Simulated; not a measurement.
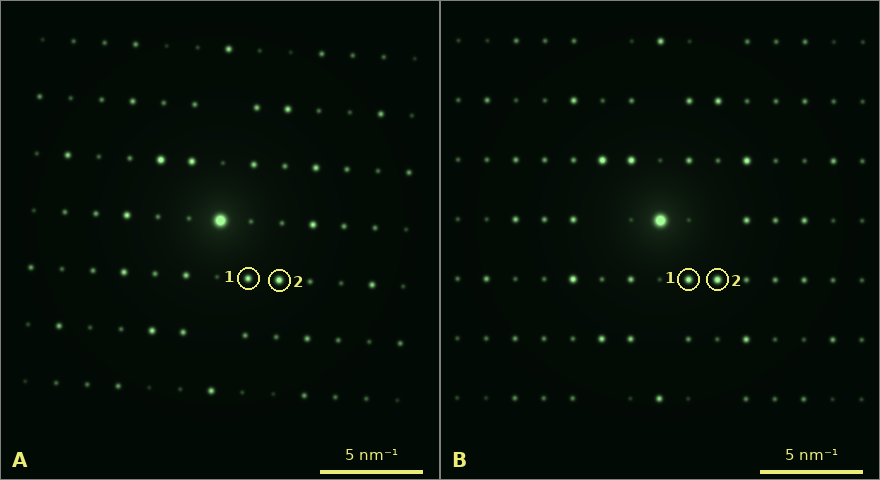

Kinematic electron diffraction patterns (120 kV, B = 0.5 Å², same scale) along [010] of the run's own cell, for the start and the end of one relaxation of LuV2Ge2 with DFT, PAW plane waves, pbe. k mesh 8×8×5. The start is a generated model structure, and the relaxation ends in the nearest stationary point of its symmetry, not necessarily the ground state. Spot 1 is -1 0 1 and spot 2 is -1 0 2 in both.

Start structure:

```
V Lu Ge
1.0
     4.11865    0.00000    0.00000
    -2.05932    3.56686    0.00000
     0.00000    0.00000    6.54924
V Lu Ge
2 1 2
Cartesian
  -0.0002 2.3780 4.2013
  2.0595 1.1888 2.3479
  0.0000 0.0000 0.0000
  -0.0002 2.3780 1.6463
  2.0595 1.1888 4.9030
```

Which pattern belongs to the start structure, and which to the relaxed one?

Answer. A is the start: its cell gives d(1) = 3.132 Å, d(2) = 2.412 Å and an angle of 18.9°. B is the relaxed structure, with d(1) = 3.073 Å (-1.9 %), d(2) = 2.452 Å (+1.6 %) and 18.3°.

Name reflections whose intensity changes strongly on relaxation.

Answer. 0 0 2 fades out of sight; 1 0 -4 goes from 2.2 to 10 % of the strongest spot; 0 0 5 goes from 6.8 to 25 % of the strongest spot; 1 0 4 goes from 9.1 to 3.4 % of the strongest spot.

What did the relaxation do to the structure and the energy?

Answer. The volume changed by -1.4 % to 18.97 Å³ an atom; with the mean shift removed, the atoms moved by up to 0.22 Å relative to the cell; the space group stayed P-3m1 (No. 164); the free energy fell by 77 meV an atom. Relaxed cell: a = 3.943 Å, b = 3.943 Å, c = 7.043 Å, α = 90.00°, β = 90.00°, γ = 120.00°.

Time and hardware: the run behind this (5 atoms in its input) took 98 s on 2 threads of Arm Neoverse V2, with a peak memory of 0.53 GiB. Launch command: `dft run input.yaml --threads 2 --pin off --max-ram 3584MiB --backend cpu --events-out ev --progress --plain --runs-dir out`. The host was shared, so the time is rough. The program was a development build.
